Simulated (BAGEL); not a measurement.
**B3LYP/def2-SVP (density fitting with qzvpp-jkfit) run of CH3GaOS (SMILES C1[O][GaH][S]1)**

Aim: the energy change on altering one bond length of CH3GaOS at B3LYP/def2-SVP (density fitting with qzvpp-jkfit), from 2 runs. 

The calculation is run with BAGEL 1.2.2.

2 further runs of the same task are left out: 1 that didn't finish, 1 set aside as unsound or not needed.

## 1. Starting point

CH3GaOS has 7 atoms, charge 0, and is taken as a singlet. SMILES: `C1[O][GaH][S]1`. Geometry: a GFN2-xTB relaxation, a rough one for these elements and not checked as a minimum.

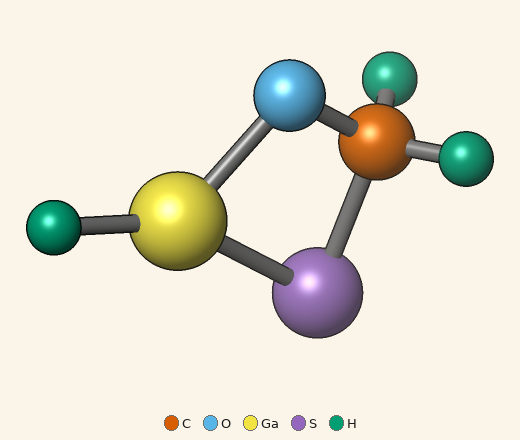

The structure, seen from a chosen angle (carbon orange, oxygen blue, gallium yellow, sulfur purple, hydrogen teal).

## 2. The energy at B3LYP/def2-SVP (density fitting with qzvpp-jkfit)

Input file job.json:

```json
{ "bagel": [

{
  "title": "molecule",
  "basis": "svp",
  "df_basis": "qzvpp-jkfit",
  "angstrom": true,
  "geometry": [
    { "atom": "C", "xyz": [   -0.474710,    0.871300,   -0.024820 ] },
    { "atom": "O", "xyz": [    0.359220,    0.273330,    0.917600 ] },
    { "atom": "Ga", "xyz": [    0.692760,   -1.273530,    0.030880 ] },
    { "atom": "S", "xyz": [   -0.657440,   -0.310010,   -1.454600 ] },
    { "atom": "H", "xyz": [   -0.045860,    1.801290,   -0.405900 ] },
    { "atom": "H", "xyz": [   -1.467990,    1.063240,    0.387140 ] },
    { "atom": "H", "xyz": [    1.594020,   -2.425610,    0.549700 ] }
  ]
},
{
  "title": "ks",
  "xc_func": "b3lyp"
},
{
  "title": "print",
  "file": "orbitals.molden",
  "orbitals": true
}

]}
```

Launch:

```sh
$ BAGEL_NUM_THREADS=1 BAGEL job.json > job.out
```

The program printed:

```text
* using 1 threads per process

  ===============================================================
  ===============================================================

  *** Geometry ***

  { "atom" : "C", "xyz" : [     -0.897072,      1.646518,     -0.046903 ] },
  { "atom" : "O", "xyz" : [      0.678827,      0.516519,      1.734013 ] },
  { "atom" : "Ga", "xyz" : [      1.309127,     -2.406623,      0.058355 ] },
  { "atom" : "S", "xyz" : [     -1.242382,     -0.585834,     -2.748796 ] },
  { "atom" : "H", "xyz" : [     -0.086663,      3.403945,     -0.767040 ] },
  { "atom" : "H", "xyz" : [     -2.774099,      2.009232,      0.731589 ] },
  { "atom" : "H", "xyz" : [      3.012261,     -4.583739,      1.038782 ] },

  Number of auxiliary basis functions:      600

  Since a DF basis is specified, we compute 2- and 3-index integrals:
    o Being stored without compression. Storage requirement is 0.042 GB

  Number of basis functions:       93
  Number of electrons      :       64

    * METHOD: MOLECULE                             0.41

  *** Kohn-Sham DFT ***

    * Removing 13199 points whose weight is below 1.00e-10
    * Grid points: 91143

  === Nuclear Repulsion ===
   344.3601384081

       - DIIS with orbital gradients will be used.

  === KS iteration (b3lyp / svp) ===
      0      -2370.35485295          0.12821682           0.54
      1      -2123.24070810          0.22970255           0.51
      2      -2210.33014738          0.16896114           0.51
      3      -2394.30002478          0.16519313           0.51
      4      -2419.02698374          0.11529629           0.51
      5      -2429.38345574          0.10204184           0.50
      6      -2436.84398485          0.03156082           0.50
      7      -2437.25331668          0.03054638           0.50
      8      -2437.55020250          0.01797297           0.50
      9      -2437.79304846          0.00386676           0.50
     10      -2437.80499633          0.00248114           0.51
     11      -2437.80818818          0.00036730           0.50
     12      -2437.80825633          0.00015492           0.50
     13      -2437.80826775          0.00005392           0.50
     14      -2437.80826928          0.00002156           0.50
     15      -2437.80826953          0.00000611           0.50
     16      -2437.80826954          0.00000324           0.50
     17      -2437.80826955          0.00000048           0.50
     18      -2437.80826955          0.00000031           0.50
     19      -2437.80826955          0.00000005           0.50
     20      -2437.80826955          0.00000002           0.49
     21      -2437.80826955          0.00000001           0.49
     22      -2437.80826955          0.00000000           0.49
    * SCF iteration converged.

    * Permanent dipole moment:
           (   -0.208114,     0.395969,     0.027586) a.u.

    * METHOD: KS                                  11.96

    * METHOD: PRINT                                0.01

  ===============================================================
```

Wall time 13 s (1 thread of Arm Neoverse V2, shared host); peak memory 0.45 GiB.

## 3. The distorted shape, same level

Input file dft.json:

```json
{ "bagel" : [

{
  "title" : "molecule",
  "basis" : "svp",
  "df_basis" : "qzvpp-jkfit",
  "angstrom" : true,
  "geometry" : [
    { "atom" : "C", "xyz" : [    0.319940,    0.717743,   -0.354399 ] },
    { "atom" : "O", "xyz" : [    1.153870,    0.119773,    0.588021 ] },
    { "atom" : "Ga", "xyz" : [    1.487410,   -1.427087,   -0.298699 ] },
    { "atom" : "S", "xyz" : [    0.137210,   -0.463567,   -1.784179 ] },
    { "atom" : "H", "xyz" : [    0.748790,    1.647733,   -0.735479 ] },
    { "atom" : "H", "xyz" : [   -1.467990,    1.063240,    0.387140 ] },
    { "atom" : "H", "xyz" : [    2.388670,   -2.579167,    0.220121 ] }
  ]
},
{
  "title" : "ks",
  "xc_func" : "b3lyp"
},
{
  "title" : "print",
  "file" : "orbitals.molden",
  "orbitals" : true
}

]}
```

Launch:

```sh
$ BAGEL_NUM_THREADS=1 BAGEL dft.json > dft.out
```

The program printed:

```text
* using 1 threads per process

  ===============================================================
  ===============================================================

  *** Geometry ***

  { "atom" : "C", "xyz" : [      0.604599,      1.356338,     -0.669717 ] },
  { "atom" : "O", "xyz" : [      2.180498,      0.226338,      1.111199 ] },
  { "atom" : "Ga", "xyz" : [      2.810798,     -2.696804,     -0.564459 ] },
  { "atom" : "S", "xyz" : [      0.259289,     -0.876015,     -3.371610 ] },
  { "atom" : "H", "xyz" : [      1.415008,      3.113764,     -1.389854 ] },
  { "atom" : "H", "xyz" : [     -2.774099,      2.009232,      0.731589 ] },
  { "atom" : "H", "xyz" : [      4.513932,     -4.873919,      0.415968 ] },

  Number of auxiliary basis functions:      600

  Since a DF basis is specified, we compute 2- and 3-index integrals:
    o Being stored without compression. Storage requirement is 0.042 GB

  Number of basis functions:       93
  Number of electrons      :       64

    * METHOD: MOLECULE                             0.39

  *** Kohn-Sham DFT ***

    * Removing 12398 points whose weight is below 1.00e-10
    * Grid points: 91944

  === Nuclear Repulsion ===
   340.7367271071

       - DIIS with orbital gradients will be used.

  === KS iteration (b3lyp / svp) ===
      0      -2370.94455381          0.12716518           0.52
      1      -2129.52000612          0.22945462           0.50
      2      -2212.93238364          0.16879412           0.51
      3      -2391.94882560          0.15533325           0.51
      4      -2418.88054252          0.10748302           0.51
      5      -2427.50902756          0.11449829           0.50
      6      -2436.84531640          0.03029555           0.50
      7      -2435.98651925          0.04886835           0.50
      8      -2437.29582772          0.02050034           0.50
      9      -2437.67053238          0.00495512           0.50
     10      -2437.69051073          0.00268351           0.50
     11      -2437.69638479          0.00070848           0.50
     12      -2437.69674500          0.00034755           0.50
     13      -2437.69681768          0.00013113           0.51
     14      -2437.69683124          0.00002111           0.51
     15      -2437.69683150          0.00001145           0.50
     16      -2437.69683156          0.00000525           0.50
     17      -2437.69683159          0.00000131           0.50
     18      -2437.69683159          0.00000042           0.50
     19      -2437.69683159          0.00000008           0.50
     20      -2437.69683159          0.00000005           0.50
     21      -2437.69683159          0.00000003           0.50
     22      -2437.69683159          0.00000001           0.51
     23      -2437.69683159          0.00000001           0.51
    * SCF iteration converged.

    * Permanent dipole moment:
           (   -0.798732,     0.770208,     0.267292) a.u.

    * METHOD: KS                                  12.49

    * METHOD: PRINT                                0.01

  ===============================================================
```

Run time: 13 s. Hardware: 1 thread of Arm Neoverse V2, shared host; peak memory 0.45 GiB.

## 4. What came out

Level: B3LYP/def2-SVP (density fitting with qzvpp-jkfit).

| quantity | value |
| --- | --- |
| first shape: total energy | -2437.80827 Eh |
| first shape: dipole moment | 1.14 D |
| first shape: HOMO energy | -6.83 eV |
| first shape: LUMO energy | -1.24 eV |
| first shape: HOMO–LUMO gap | 5.59 eV |
| distorted shape: total energy | -2437.69683 Eh |
| distorted shape: dipole moment | 2.90 D |
| distorted shape: HOMO energy | -6.53 eV |
| distorted shape: LUMO energy | -2.04 eV |
| distorted shape: HOMO–LUMO gap | 4.49 eV |
| energy change with the C1–H6 bond stretched from 1.092 to 1.966 Å | 3.032 eV |

With the C1–H6 bond stretched from 1.092 to 1.966 Å the energy rises by 3.03 eV (293 kJ/mol). The first shape isn't relaxed at this level, so the change isn't measured from a minimum.
